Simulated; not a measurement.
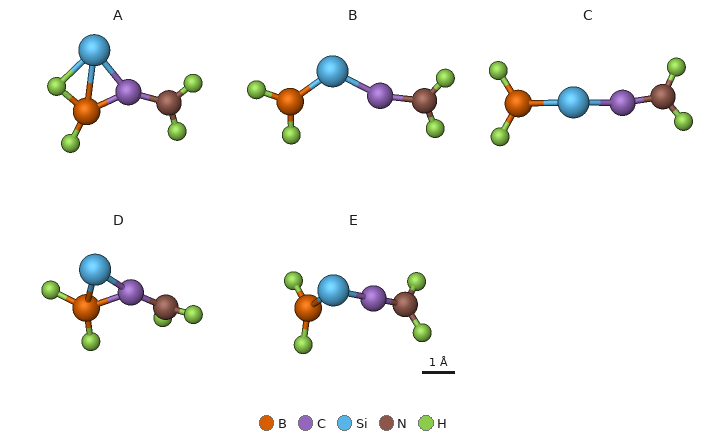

5 geometries from one relaxation of CH$_{4}$BNSi, in shuffled order. A ball-and-stick model, seen at a tilt.



These are results of RKS PBE-D4/def2-SVP, not measurements. Set-up: force threshold 0.03 eV/Å; at most 250 steps.

Q: Order the frames from highest to lowest energy.

A: B, C, E, D, A. They are steps 0, 10, 18, 25, 33, at +3.607 eV, +2.141 eV, +1.869 eV, +0.763 eV relative to the last. An H atom moves most after the best rigid fit: 2.11 Å. Largest moves by element: H 2.11 Å, B 1.06 Å, Si 0.74 Å, N 0.65 Å, C 0.55 Å. Near-neighbour distances that change, for instance: B–C 2.865 → 1.479 Å, H–Si 2.492 → 1.719 Å, B–Si 1.695 → 2.124 Å, B–H 1.150 → 1.294 Å. New bonds form, among them: B–C (2.86 → 1.48 Å). Among the angles between lasting bonds that change: B–Si–C 112.9° → 43.2°, Si–B–H 121.1° → 54.0°, Si–B–H 125.7° → 161.7°. Over 33 geometry steps the energy falls by 3.607 eV. Largest force component: 5.9 eV/Å at the start, 0.016 eV/Å at the end. Cost: 34 s on 2 threads of Intel Xeon 6975P-C, on a shared host.
